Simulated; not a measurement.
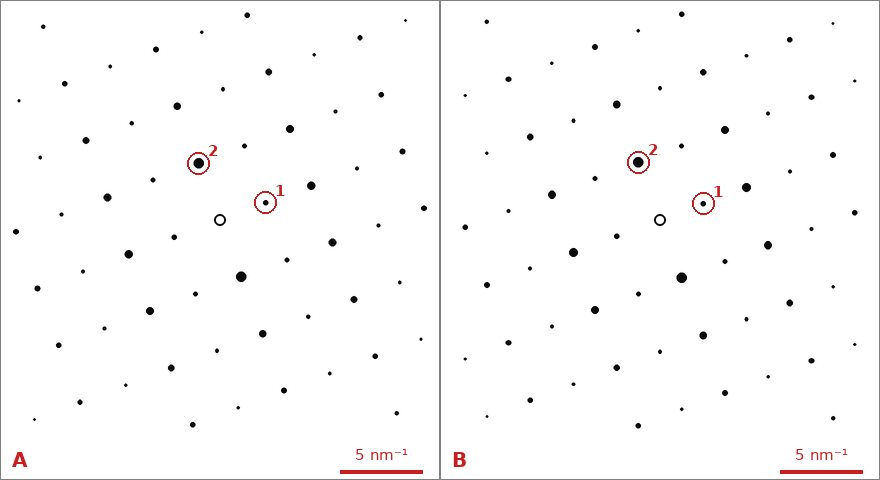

Kinematic electron diffraction patterns (200 kV, B = 0.5 Å², same scale) along [1-10] of the run's own cell, for the start and the end of one relaxation of AlTl3 with the program, DFT PBE, scalar-relativistic, plane waves, PAW. k mesh 6×6×8. The start is a generated model structure, and the relaxation ends in the nearest stationary point of its symmetry, not necessarily the ground state. Spot 1 is -1 -1 0 and spot 2 is 0 0 -2 in both.

Start structure:

```
Al Tl
1.0
     6.68367    0.00000    0.00000
    -3.34183    5.78823    0.00000
     0.00000    0.00000    5.36468
Al Tl
2 6
Direct
  0.33333 0.66667 0.25000
  0.66667 0.33333 0.75000
  0.83300 0.66600 0.25000
  0.16700 0.83300 0.75000
  0.33400 0.16700 0.25000
  0.16700 0.33400 0.75000
  0.83300 0.16700 0.25000
  0.66600 0.83300 0.75000
```

Q: Which pattern belongs to the start structure, and which to the relaxed one?

A: A is the start: its cell gives d(1) = 3.342 Å, d(2) = 2.682 Å and an angle of 90.0°. B is the relaxed structure, with d(1) = 3.526 Å (+5.5 %), d(2) = 2.644 Å (-1.4 %) and 90.0°.

Q: What did the relaxation do to the structure and the energy?

A: The volume changed by +9.7 % to 28.47 Å³ an atom; with the mean shift removed, the atoms moved by up to 0.07 Å relative to the cell; the space group stayed P6_3/mmc (No. 194); the free energy fell by 31 meV an atom. Relaxed cell: a = 7.052 Å, b = 7.052 Å, c = 5.288 Å, α = 90.00°, β = 90.00°, γ = 120.00°.

The PBE cell relaxation behind this (8 atoms in its input) needed 4.3 min (wall time) on one thread of Arm Neoverse V1, with a peak memory of 0.62 GiB. Command: `dft run input.yaml --threads 1 --pin off --max-ram 2560MiB --backend cpu --events-out ev --progress --plain --runs-dir out`. The host was shared, so the time is rough. The program was a development build.
